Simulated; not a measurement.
# ZrSi3O8: the cell at several levels of theory

Aim: relax ZrSi3O8 (tetragonal host) with PBE, r2SCAN and PBEsol and see how far the functionals disagree on the cell. This is a trial cell built on a prototype, not taken from a measured structure, and it needn't be the compound's ground state.

The runs shown are made with an electronic-structure code. PAW datasets, plane waves, zero pressure. No spin polarisation and no zero-point or thermal motion; the cell was built from a prototype and may be hypothetical.

## (1) The cell

This is the cell as the run starts from it, not yet at rest; its lengths are not the crystal's.

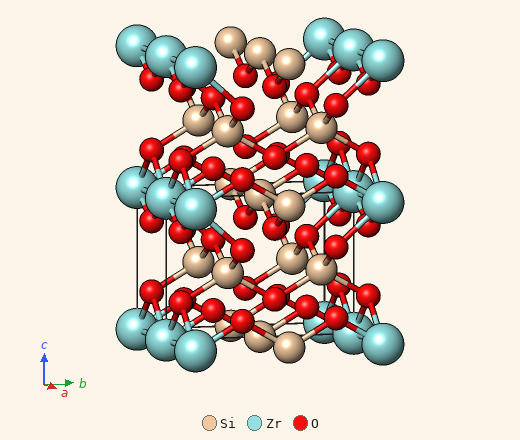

The structure, slightly off an axis: silicon light orange, zirconium light teal, oxygen red. 2×1×2 cells are drawn.

Structure file:

```cif
data_structure
_symmetry_space_group_name_H-M 'Pmm2'
_symmetry_Int_Tables_number 25
_cell_length_a 3.0922
_cell_length_b 6.1845
_cell_length_c 4.4948
_cell_angle_alpha 90.000
_cell_angle_beta 90.000
_cell_angle_gamma 90.000
_cell_volume 85.96
loop_
_atom_site_label
_atom_site_type_symbol
_atom_site_symmetry_multiplicity
_atom_site_Wyckoff_symbol
_atom_site_fract_x
_atom_site_fract_y
_atom_site_fract_z
_atom_site_occupancy
Si1 Si 2 h 0.50000 0.25000 0.50000 1
Zr1 Zr 1 a 0.00000 0.00000 0.00000 1
O1 O 1 c 0.50000 0.00000 0.30279 1
O2 O 2 g 0.00000 0.25000 0.19721 1
O3 O 2 g 0.00000 0.25000 0.69721 1
O4 O 1 c 0.50000 0.00000 0.80279 1
Si2 Si 1 b 0.00000 0.50000 0.00000 1
O5 O 1 d 0.50000 0.50000 0.30279 1
O6 O 1 d 0.50000 0.50000 0.80279 1
```

## (2) Relaxing with PBE

input.yaml

```yaml
crystal:
  lattice:
    - [3.09224225, 0.0, 0.0]
    - [0.0, 6.18448451, 0.0]
    - [0.0, 0.0, 4.49481756]
  atoms:
    - { symbol: Si, position: [0.5, 0.25, 0.5] }
    - { symbol: Zr, position: [0.0, 0.0, 0.0] }
    - { symbol: O, position: [0.5, 0.0, 0.30279212] }
    - { symbol: O, position: [0.0, 0.25, 0.19720788] }
    - { symbol: O, position: [0.0, 0.25, 0.69720788] }
    - { symbol: O, position: [0.5, 0.0, 0.80279212] }
    - { symbol: Si, position: [0.5, 0.75, 0.5] }
    - { symbol: Si, position: [0.0, 0.5, 0.0] }
    - { symbol: O, position: [0.5, 0.5, 0.30279212] }
    - { symbol: O, position: [0.0, 0.75, 0.19720788] }
    - { symbol: O, position: [0.0, 0.75, 0.69720788] }
    - { symbol: O, position: [0.5, 0.5, 0.80279212] }
kpoints:
  mp_grid: { grid: [8, 4, 6] }
hamiltonian:
  xc: pbe
scf:
  occupations: { method: fermi_dirac, width: 0.02 }
relax:
  f_tol: 0.005
  cell: {}
output:
  write_density: true
  write_potential: true
  elf: true
  volumetric_format: npy
```

The log of the run:

```text
Engine: dft, x86_64-unknown-linux-gnu
Pseudopotentials: kind: paw
Pseudopotential: Si, paw, valence charge 4, recommended cutoff 420 eV (normal), Si.paw
Pseudopotential: Zr, paw, valence charge 12, recommended cutoff 420 eV (normal), Zr.paw
Pseudopotential: O, paw, valence charge 6, recommended cutoff 420 eV (normal), O.paw
Functional definition: PBE
  parameter kappa = 0.804
  parameter beta = 0.06672455060314922
  exchange = pbe_x(kappa = kappa, mu = beta*pi^2/3)
  correlation = pbe_c(beta = beta)
Crystal: 12 atoms, lattice volume = 85.959 Å³
Basis set: ecut = 420 eV, 1673 PW (Γ), exchange–correlation on 48×90×64 points (8 copies of the dense FFT grid, shifted against one another)
Bands: 48, of which v1, the nominal top of the filled ones, is band 36 counted from 1 (35 counted from 0)
Symmetry: 4 space group operations
Space group: Pmm2 (ITA 25), of the structure as read, at distance tolerance 4.4e-5 Å
k-points: 60 of 192 (time reversal used)
Non-local potential: Si, projectors of the file, l = 0: 2, l = 1: 2, l = 2: 2
Non-local potential: Zr, projectors of the file, l = 0: 3, l = 1: 2, l = 2: 2, l = 3: 2
Non-local potential: O, projectors of the file, l = 0: 2, l = 1: 2, l = 2: 1
PAW form: soft (Blöchl's): semilocal exchange-correlation on the pseudo side does not see the compensation charge
PAW one-centre angular grid: Si, 110 points (default); XC on 64 Gauss nodes
PAW one-centre angular grid: Zr, 590 points (default); XC on 64 Gauss nodes
PAW one-centre angular grid: O, 110 points (default); XC on 64 Gauss nodes
Initial density: superposition of atomic densities (neutral atoms: chi_scale 0, normalization atom), corrected by the library's trained network
Initial wavefunctions: pseudopotential atomic-orbital guess
Functional: x = pbe(κ = 0.804, μ = 0.2195149727645171), c = pbe(β = 0.06672455060314922)
SCF iter   1: F=—  HF=-10628.734050 eV  |F-HF|=—  |Δ(HF+E_count)|=         —  Δρ=9.44e-3  dr2=4.06e-2  ethr=1.77e-3  ⟨swp⟩=6.8  Hψ=12891  notcnv=0  defer=4
preconditioner: auto → Resta (q_TF=auto, 2.649 Å⁻¹)  ε∞=4.4  [insulator: Δε(μ)=3.368 eV  Ē_g=18.259 eV  σ=0.020 eV  W_gap=1.00  n_scr=24 (ndim 8)  ℏωp=33.5 eV  f_vac=0.001  D(μ)=0.00/eV (n_scr^D=0)  ε∞_Penn≈4.4]
SCF iter   2: F=—  HF=-10628.728799 eV  |F-HF|=—  |Δ(HF+E_count)|=   5.25e-3  Δρ=4.60e-3  dr2=9.84e-3  ethr=5.64e-5  ⟨swp⟩=2.3  Hψ=4988  notcnv=0  defer=420
SCF iter   3: F=—  HF=-10628.727896 eV  |F-HF|=—  |Δ(HF+E_count)|=   9.02e-4  Δρ=1.50e-3  dr2=1.48e-3  ethr=1.37e-5  ⟨swp⟩=2.1  Hψ=4213  notcnv=0  defer=420
SCF iter   4: F=—  HF=-10628.727681 eV  |F-HF|=—  |Δ(HF+E_count)|=   2.15e-4  Δρ=3.58e-4  dr2=9.86e-5  ethr=2.06e-6  ⟨swp⟩=2.0  Hψ=4001  notcnv=0  defer=420
SCF iter   5: F=—  HF=-10628.728034 eV  |F-HF|=—  |Δ(HF+E_count)|=   3.53e-4  Δρ=1.55e-4  dr2=1.28e-5  ethr=1.37e-7  ⟨swp⟩=2.0  Hψ=4549  notcnv=0  defer=420
SCF iter   6: F=—  HF=-10628.728034 eV  |F-HF|=—  |Δ(HF+E_count)|=   3.10e-7  Δρ=4.47e-5  dr2=1.05e-6  ethr=1.78e-8  ⟨swp⟩=2.0  Hψ=4326  notcnv=0  defer=420
SCF iter   7: F=—  HF=-10628.728035 eV  |F-HF|=—  |Δ(HF+E_count)|=   8.40e-7  Δρ=1.34e-5  dr2=1.23e-7  ethr=1.45e-9  ⟨swp⟩=2.0  Hψ=4245  notcnv=0  defer=420
SCF iter   8: F=-10628.728035 eV  HF=-10628.728035 eV  |F-HF|=3.17e-9  |Δ(HF+E_count)|=   9.76e-8  Δρ=5.75e-6  dr2=1.96e-8  ethr=1.39e-10  ⟨swp⟩=9.8  Hψ=19349  notcnv=0
SCF 1 converged in 8 iterations: F = -10628.728035 eV  dr2 = 1.96e-8
relax step   1: F+E_penalty+E_count = -10628.72803460 eV  Δ(F+E_penalty+E_count) = +0.000e0 eV  max|allowed force component| = 9.106e0 eV/Å  Δτ_max = 0.0000 Å  P = +98.131 GPa  Ω = 85.959 Å³  (8 SCF iters, dr2 threshold 1.00e-7 eV, accepted)
[... from here on, the SCF cycles and remarks between the steps are left out, and one step in 2 is shown ...]
relax step   2: F+E_penalty+E_count = -10635.28093132 eV  Δ(F+E_penalty+E_count) = -6.553e0 eV  max|allowed force component| = 2.968e0 eV/Å  Δτ_max = 0.1131 Å  P = +34.172 GPa  Ω = 95.798 Å³  energy of the carried Pulay correction = -5.753e-2 eV  (8 SCF iters, dr2 threshold 1.20e-6 eV, accepted)
relax step   4: F+E_penalty+E_count = -10638.70763951 eV  Δ(F+E_penalty+E_count) = -1.298e0 eV  max|allowed force component| = 1.275e0 eV/Å  Δτ_max = 0.1810 Å  P = -2.163 GPa  Ω = 107.865 Å³  energy of the carried Pulay correction = -1.202e-1 eV  (7 SCF iters, dr2 threshold 1.20e-6 eV, accepted)
relax step   6: F+E_penalty+E_count = -10639.13034931 eV  Δ(F+E_penalty+E_count) = -9.173e-2 eV  max|allowed force component| = 4.849e-1 eV/Å  Δτ_max = 0.0720 Å  P = +0.688 GPa  Ω = 109.168 Å³  energy of the carried Pulay correction = -1.265e-1 eV  (6 SCF iters, dr2 threshold 1.20e-6 eV, accepted)
relax step   8: F+E_penalty+E_count = -10639.17796570 eV  Δ(F+E_penalty+E_count) = -2.408e-2 eV  max|allowed force component| = 3.280e-1 eV/Å  Δτ_max = 0.0235 Å  P = -0.521 GPa  Ω = 109.081 Å³  energy of the carried Pulay correction = -1.261e-1 eV  (6 SCF iters, dr2 threshold 1.20e-6 eV, accepted)
relax step  10: F+E_penalty+E_count = -10639.30796528 eV  Δ(F+E_penalty+E_count) = -8.167e-2 eV  max|allowed force component| = 3.466e-1 eV/Å  Δτ_max = 0.0473 Å  P = -0.447 GPa  Ω = 108.483 Å³  energy of the carried Pulay correction = -1.232e-1 eV  (6 SCF iters, dr2 threshold 1.20e-6 eV, accepted)
relax step  12: F+E_penalty+E_count = -10639.31581898 eV  Δ(F+E_penalty+E_count) = -2.883e-3 eV  max|allowed force component| = 3.165e-1 eV/Å  Δτ_max = 0.0212 Å  P = +0.299 GPa  Ω = 108.083 Å³  energy of the carried Pulay correction = -1.212e-1 eV  (6 SCF iters, dr2 threshold 1.20e-6 eV, accepted)
relax step  14: F+E_penalty+E_count = -10639.32064863 eV  Δ(F+E_penalty+E_count) = -4.830e-3 eV  max|allowed force component| = 7.822e-2 eV/Å  Δτ_max = 0.0134 Å  P = +0.057 GPa  Ω = 108.196 Å³  energy of the carried Pulay correction = -1.218e-1 eV  (11 SCF iters, accepted)
relax step  16: F+E_penalty+E_count = -10639.32094010 eV  Δ(F+E_penalty+E_count) = -2.625e-4 eV  max|allowed force component| = 4.651e-3 eV/Å  Δτ_max = 0.0014 Å  P = +0.045 GPa  Ω = 108.211 Å³  energy of the carried Pulay correction = -1.219e-1 eV  (4 SCF iters, dr2 threshold 7.84e-8 eV, accepted)
relax step  18: F+E_penalty+E_count = -10640.19748020 eV  Δ(F+E_penalty+E_count) = -8.766e-1 eV  max|allowed force component| = 8.474e-2 eV/Å  Δτ_max = 0.0000 Å  P = +9.122 GPa  Ω = 108.222 Å³  stress off target by 1.47e1 GPa  SCF on the basis re-selected at this cell (its energy is not comparable with the rows above)  (10 SCF iters)
relax step  20: F+E_penalty+E_count = -10640.54012455 eV  Δ(F+E_penalty+E_count) = -6.417e-2 eV  max|allowed force component| = 1.068e0 eV/Å  Δτ_max = 0.0845 Å  P = +1.375 GPa  Ω = 116.305 Å³  energy of the carried Pulay correction = -6.224e-2 eV  (7 SCF iters, dr2 threshold 1.20e-6 eV, accepted)
relax step  22: F+E_penalty+E_count = -10640.55054250 eV  Δ(F+E_penalty+E_count) = +1.914e-2 eV  max|allowed force component| = 4.625e-1 eV/Å  Δτ_max = 0.0450 Å  P = -0.035 GPa  Ω = 119.696 Å³  energy of the carried Pulay correction = -9.964e-2 eV  (7 SCF iters, dr2 threshold 1.20e-6 eV, accepted)
relax step  24: F+E_penalty+E_count = -10640.56485169 eV  Δ(F+E_penalty+E_count) = -3.123e-4 eV  max|allowed force component| = 4.445e-2 eV/Å  Δτ_max = 0.0031 Å  P = -0.060 GPa  Ω = 119.259 Å³  energy of the carried Pulay correction = -9.437e-2 eV  (6 SCF iters, dr2 threshold 7.39e-7 eV, accepted)
relax step  26: F+E_penalty+E_count = -10640.56446123 eV  Δ(F+E_penalty+E_count) = -2.690e-4 eV  max|allowed force component| = 1.672e-2 eV/Å  Δτ_max = 0.0012 Å  P = -0.064 GPa  Ω = 119.306 Å³  energy of the carried Pulay correction = -9.493e-2 eV  (6 SCF iters, dr2 threshold 3.96e-8 eV, accepted)
relax step  28: F+E_penalty+E_count = -10640.72913372 eV  Δ(F+E_penalty+E_count) = -1.642e-1 eV  max|allowed force component| = 1.515e-2 eV/Å  Δτ_max = 0.0000 Å  P = +0.852 GPa  Ω = 119.265 Å³  stress off target by 2.48e0 GPa  SCF on the basis re-selected at this cell (its energy is not comparable with the rows above)  (7 SCF iters)
relax step  30: F+E_penalty+E_count = -10640.74456689 eV  Δ(F+E_penalty+E_count) = +1.915e-3 eV  max|allowed force component| = 8.128e-2 eV/Å  Δτ_max = 0.0347 Å  P = +0.168 GPa  Ω = 124.285 Å³  energy of the carried Pulay correction = -3.017e-2 eV  (7 SCF iters, dr2 threshold 1.20e-6 eV, accepted)
relax step  32: F+E_penalty+E_count = -10640.74242623 eV  Δ(F+E_penalty+E_count) = -1.799e-3 eV  max|allowed force component| = 3.084e-2 eV/Å  Δτ_max = 0.0040 Å  P = +0.026 GPa  Ω = 124.732 Å³  energy of the carried Pulay correction = -3.334e-2 eV  (5 SCF iters, dr2 threshold 4.57e-7 eV, accepted)
relax step  34: F+E_penalty+E_count = -10640.74215631 eV  Δ(F+E_penalty+E_count) = +1.263e-4 eV  max|allowed force component| = 3.177e-3 eV/Å  Δτ_max = 0.0005 Å  P = -0.022 GPa  Ω = 124.782 Å³  energy of the carried Pulay correction = -3.371e-2 eV  (6 SCF iters, dr2 threshold 3.75e-9 eV, accepted)
relax step  36: F+E_penalty+E_count = -10640.78770970 eV  Δ(F+E_penalty+E_count) = +2.040e-3 eV  max|allowed force component| = 4.073e-2 eV/Å  Δτ_max = 0.0263 Å  P = +0.083 GPa  Ω = 126.598 Å³  energy of the carried Pulay correction = -9.226e-3 eV  (7 SCF iters, dr2 threshold 1.20e-6 eV, accepted)
relax step  38: F+E_penalty+E_count = -10640.78226277 eV  Δ(F+E_penalty+E_count) = +4.596e-4 eV  max|allowed force component| = 1.204e-2 eV/Å  Δτ_max = 0.0011 Å  P = -0.065 GPa  Ω = 127.801 Å³  energy of the carried Pulay correction = -1.596e-2 eV  (5 SCF iters, dr2 threshold 5.68e-8 eV, accepted)
relax step  40: F+E_penalty+E_count = -10640.78261585 eV  Δ(F+E_penalty+E_count) = +7.477e-5 eV  max|allowed force component| = 2.454e-3 eV/Å  Δτ_max = 0.0003 Å  P = -0.002 GPa  Ω = 127.744 Å³  energy of the carried Pulay correction = -1.563e-2 eV  (5 SCF iters, dr2 threshold 7.68e-9 eV, accepted)
relax step  42: F+E_penalty+E_count = -10640.79715951 eV  Δ(F+E_penalty+E_count) = +4.165e-3 eV  max|allowed force component| = 1.843e-2 eV/Å  Δτ_max = 0.0165 Å  P = +0.085 GPa  Ω = 128.918 Å³  energy of the carried Pulay correction = -5.719e-3 eV  (7 SCF iters, dr2 threshold 2.55e-7 eV, accepted)
relax step  44: F+E_penalty+E_count = -10640.79580108 eV  Δ(F+E_penalty+E_count) = +1.358e-3 eV  max|allowed force component| = 1.200e-2 eV/Å  Δτ_max = 0.0032 Å  P = -0.004 GPa  Ω = 129.208 Å³  energy of the carried Pulay correction = -7.191e-3 eV  (10 SCF iters, accepted)
relax step  46: F+E_penalty+E_count = -10640.79553788 eV  Δ(F+E_penalty+E_count) = +9.051e-6 eV  max|allowed force component| = 3.212e-3 eV/Å  Δτ_max = 0.0001 Å  P = +0.000 GPa  Ω = 129.261 Å³  energy of the carried Pulay correction = -7.463e-3 eV  (4 SCF iters, dr2 threshold 1.74e-9 eV, accepted)
relax step  48: F+E_penalty+E_count = -10640.80088798 eV  Δ(F+E_penalty+E_count) = +2.679e-3 eV  max|allowed force component| = 6.465e-3 eV/Å  Δτ_max = 0.0082 Å  P = +0.039 GPa  Ω = 129.893 Å³  energy of the carried Pulay correction = -3.013e-3 eV  (7 SCF iters, dr2 threshold 4.52e-8 eV, accepted)
relax step  50: F+E_penalty+E_count = -10640.80045620 eV  Δ(F+E_penalty+E_count) = -1.159e-4 eV  max|allowed force component| = 3.226e-3 eV/Å  Δτ_max = 0.0003 Å  P = +0.004 GPa  Ω = 129.984 Å³  energy of the carried Pulay correction = -3.455e-3 eV  (6 SCF iters, dr2 threshold 3.06e-9 eV, accepted)
relax step  52: F+E_penalty+E_count = -10640.80279123 eV  Δ(F+E_penalty+E_count) = +1.285e-3 eV  max|allowed force component| = 6.402e-3 eV/Å  Δτ_max = 0.0037 Å  P = +0.006 GPa  Ω = 130.273 Å³  energy of the carried Pulay correction = -1.355e-3 eV  (7 SCF iters, dr2 threshold 8.45e-9 eV, accepted)
relax step  54: F+E_penalty+E_count = -10640.80438986 eV  Δ(F+E_penalty+E_count) = -1.879e-3 eV  max|allowed force component| = 3.293e-3 eV/Å  Δτ_max = 0.0000 Å  P = +0.008 GPa  Ω = 130.333 Å³  stress off target by 2.59e-2 GPa  SCF on the basis re-selected at this cell (its energy is not comparable with the rows above)  (6 SCF iters)
[... 1 line left out ...]
SCF converged after 6 iterations
Free energy (F): -10640.804390 eV
Harris-Foulkes:  -10640.804390 eV  (|F-HF|=9.09e-12)
Internal energy: -10640.804390 eV  (E = F + TS)
E sigma→0 (E₀):  -10640.804390 eV
Fermi energy:    8.640297 eV
--- Per-component energies (eV) ---
  E_band       = -206.644733
  E_kinetic    = 1892.933789
  E_local      = -4395.463187  (includes V_loc(G=0)·N_el)
  E_nonlocal   = 525.507973
  E_hartree    = 1620.844840
  E_xc         = -925.322491
  E_vxc        = -1095.720751  (∫ρ·V_xc dr)
  E_paw        = -5758.529694  (= ΣΔE_a)
  E_vpaw       = -375.611955  (= ΣTr[D̂ρ^β])
  E_aug_tail   = 0.019845  (compensation charges beyond the density's cutoff)
  E_ewald      = -3600.795466
  E_smearing   = -0.000000  (= −TS)
  E_closure    = 0.000000  (closes the sum)
  Σ components = -10640.804390   (vs F -10640.804390, Δ=0.00e0)
--- Forces (eV/Å), atoms counted from 1 ---
  atom   1  Si     0.00000000    -0.00115025     0.00198145
  atom   2  Zr     0.00000000     0.00000000    -0.00202039
  atom   3  O      0.00000000     0.00000000    -0.00124387
  atom   4  O      0.00000000    -0.00074278    -0.00091668
  atom   5  O      0.00000000     0.00025390    -0.00059108
  atom   6  O      0.00000000     0.00000000     0.00008648
  atom   7  Si     0.00000000     0.00115025     0.00198145
  atom   8  Si     0.00000000     0.00000000     0.00329311
  atom   9  O      0.00000000     0.00000000    -0.00094602
  atom  10  O     -0.00000000     0.00074278    -0.00091668
  atom  11  O      0.00000000    -0.00025390    -0.00059108
  atom  12  O      0.00000000    -0.00000000    -0.00011974
  max |Σ_I F_I| component: 3.04e-6 eV/Å
--- Stress (GPa, compression-positive) ---
       -0.005107       0.000000       0.000000
        0.000000       0.002791       0.000000
        0.000000       0.000000       0.025872
  P = ⅓ Tr σ = 0.0079 GPa (0.079 kbar)
--- Band table (eV; the first three rows and the last of 60) ---
[... 4 lines left out ...]
--- Relaxed structure (47 steps of the walk, 45 accepted, 7 SCFs on fresh bases) ---
  F+E_penalty+E_count = -10640.80438986 eV   max|allowed force component| = 3.293e-3 eV/Å   (the final SCF, on the basis selected at the relaxed cell)
  cell:  # Å, volume = 130.3331 Å³
    - [3.552431628858281, 0.0, 0.0]
    - [0.0, 5.771980237634005, 0.0]
    - [0.0, 0.0, 6.356295836885043]
  atoms:
    - { symbol: Si, position: [0.49999999999999994, 0.2530027723828044, 0.5758626552417709] }
    - { symbol: Zr, position: [9.696941940326781e-35, -3.688815240110582e-20, -0.04936090405310903] }
    - { symbol: O, position: [0.49999999999999994, -3.688815240110582e-20, 0.4292899551200432] }
    - { symbol: O, position: [2.446853995605547e-35, 0.29289111979442145, 0.08611558929373976] }
    - { symbol: O, position: [-3.857209994667634e-34, 0.2679109011195251, 0.6666403364933352] }
    - { symbol: O, position: [0.49999999999999994, -3.688815240110582e-20, 0.7982246925965143] }
    - { symbol: Si, position: [0.49999999999999994, 0.7469972276171953, 0.5758626552417709] }
    - { symbol: Si, position: [9.696941940326781e-35, 0.4999999999999999, -0.09575023692240045] }
    - { symbol: O, position: [0.49999999999999994, 0.4999999999999999, 0.43541528924802475] }
    - { symbol: O, position: [1.9116126037133752e-35, 0.707108880205578, 0.0861155892937397] }
    - { symbol: O, position: [-3.5479256221935777e-34, 0.7320890988804745, 0.6666403364933352] }
    - { symbol: O, position: [0.49999999999999994, 0.4999999999999999, 0.8249440419532342] }
```

Wall time 3.3 min (1 × NVIDIA H100 80GB HBM3 with 2 threads of AMD EPYC 7R13 (Zen 3), shared host); peak host memory 1.3 GiB.

The path of the relaxation: (the first and last twelve)

```csv
step,energy change (meV/atom),largest force (eV/Å),pressure (GPa),volume (Å³/atom)
1,0.0,9.1064,98.13,7.163
2,-546.1,2.9682,34.17,7.983
3,-723.5,2.6611,7.52,8.596
4,-831.6,1.2755,-2.16,8.989
5,-859.2,1.0243,-0.56,9.152
6,-866.9,0.4849,0.69,9.097
7,-868.8,0.3013,-0.51,9.101
8,-870.8,0.3280,-0.52,9.090
9,-874.9,0.6197,2.57,8.978
10,-881.7,0.3466,-0.45,9.040
11,-882.1,0.2486,0.37,9.013
12,-882.3,0.3165,0.30,9.007
43*,-1005.3,0.1505,-0.39,10.795
44,-1005.6,0.0120,0.00,10.767
45,-1005.6,0.0053,0.00,10.772
46,-1005.6,0.0032,0.00,10.772
47,-1006.3,0.0024,0.03,10.772
48,-1006.1,0.0065,0.04,10.824
49,-1006.0,0.0070,-0.03,10.834
50,-1006.0,0.0032,0.00,10.832
51,-1006.3,0.0035,0.02,10.832
52,-1006.2,0.0064,0.01,10.856
53,-1006.2,0.0035,0.00,10.861
54,-1006.4,0.0033,0.01,10.861
```

A star marks a trial step that the optimiser took back.

Steps 47, 51, 54 solve the same cell on a plane-wave basis chosen anew, so the energy can jump there without a move.

The table lists every geometry solved, with passes on a fresh basis, whose energies don't compare exactly with the rows above.

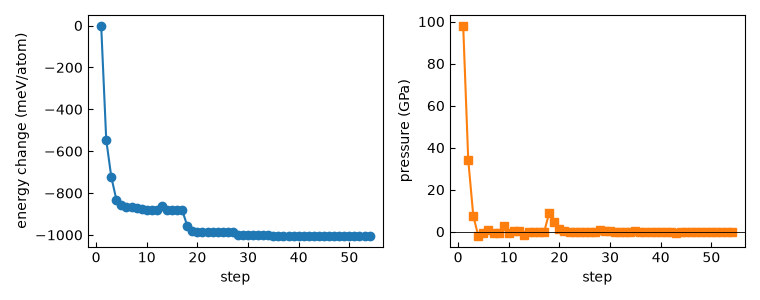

How energy and pressure fell into place.

Edges and angles are those of the input's own cell, so that the axes keep their names.

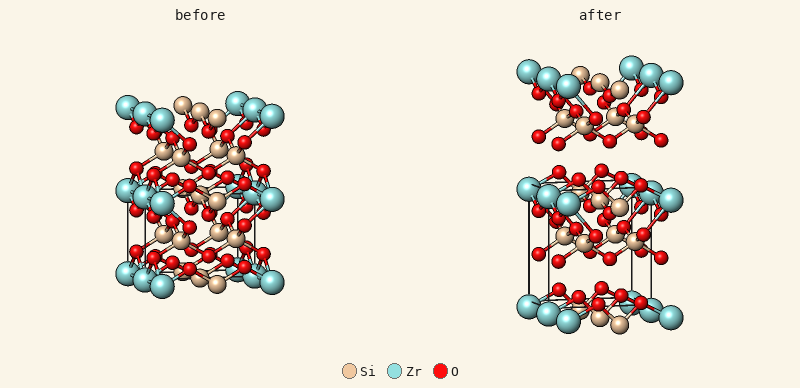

Before and after, at one scale.

|  | before | after | change |
| --- | --- | --- | --- |
| a (Å) | 3.092 | 3.552 | +14.88 % |
| b (Å) | 6.184 | 5.772 | -6.67 % |
| c (Å) | 4.495 | 6.356 | +41.41 % |
| α (°) | 90.000 | 90.000 | +0.00 % |
| β (°) | 90.000 | 90.000 | +0.00 % |
| γ (°) | 90.000 | 90.000 | +0.00 % |
| volume (Å³/atom) | 7.163 | 10.861 | +51.62 % |
| shortest distance (Å) | 1.782 | 1.663 | -6.69 % |
| space group | Pmm2 | Pmm2 | same |

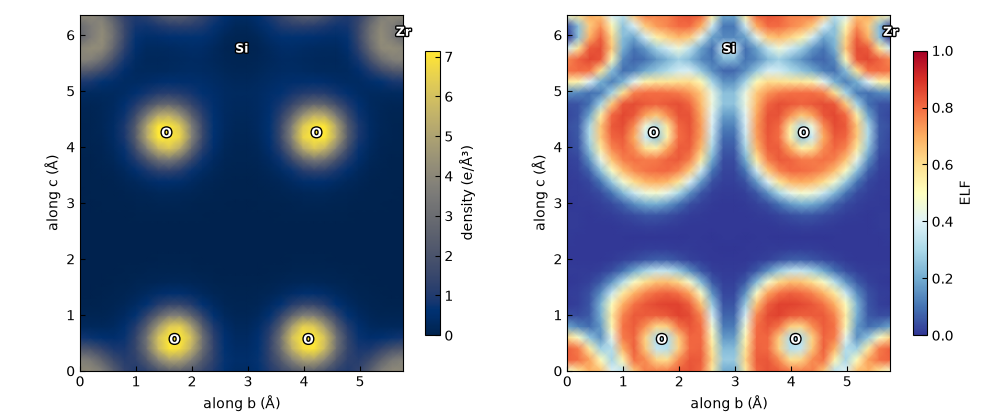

Density (left) and ELF (right) in a lattice plane of the grid's cell (edges 5.77 and 6.36 Å, at 0.000 of the third edge), which holds Zr and O and Si. Only atoms in the plane are labelled. Both are smooth fields of the valence electrons: close to the nuclei they are not physical.

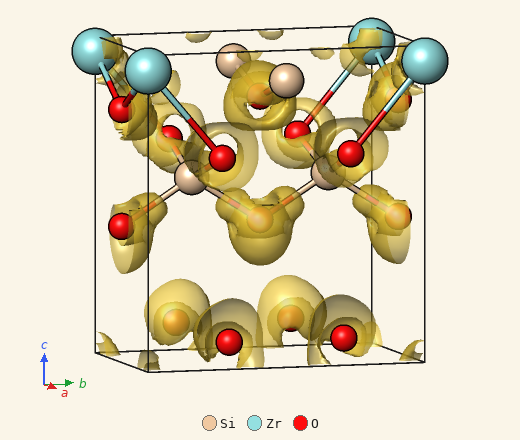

Surface of ELF = 0.80, drawn in one cell.

Outside the cores ELF peaks at 0.88 beside O, off the lines to its neighbours, 0.6 Å from O; 0.86 in the shell around O, 0.6 Å from O; 0.86 on the O–Si line, 0.7 Å from O.

(Part 1 of 3 ends here.)
